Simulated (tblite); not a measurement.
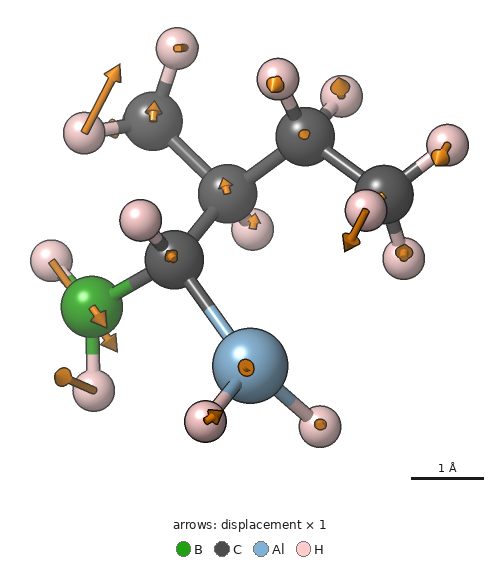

This is a relaxation of C$_{5}$H$_{14}$AlB. The starting structure is drawn; orange arrows show the displacements, at their true length. The two geometries are superimposed by the best rigid fit.

The picture is a ball-and-stick view, seen at a tilt.

The calculation used tblite 0.8.0, GFN2-xTB geometry optimisation, gas phase. 

Question: Atoms of which element are displaced furthest, and by how much?

Answer: Hydrogen: up to 1.61 Å, against 0.39 Å for boron.

Question: What did the optimiser do to the structure, and how much energy did it gain?

Answer: Over 101 geometry steps the energy falls by 36.5 kcal/mol. The atom that moves furthest after the best rigid fit is an H atom (1.61 Å). Largest moves by element: H 1.61 Å, B 0.39 Å, Al 0.34 Å, C 0.32 Å. Among the contacts that change: Al–B 2.872 → 2.304 Å, Al–H 2.794 → 2.286 Å, Al–C 1.979 → 2.072 Å, B–C 1.587 → 1.511 Å. Among the angles between lasting bonds that change: B–C–Al 106.8° → 78.3°, B–C–C 106.7° → 124.1°, B–C–H 108.3° → 117.8°. Among other motions, torsion angles change about C–C by about 60°.

Time and hardware: the GFN2-xTB geometry optimisation behind this (21 atoms in its input) took 0.85 s of wall time on one thread of Intel Xeon Platinum 8581C, with a peak memory of 0.18 GiB. The host was shared with other jobs.
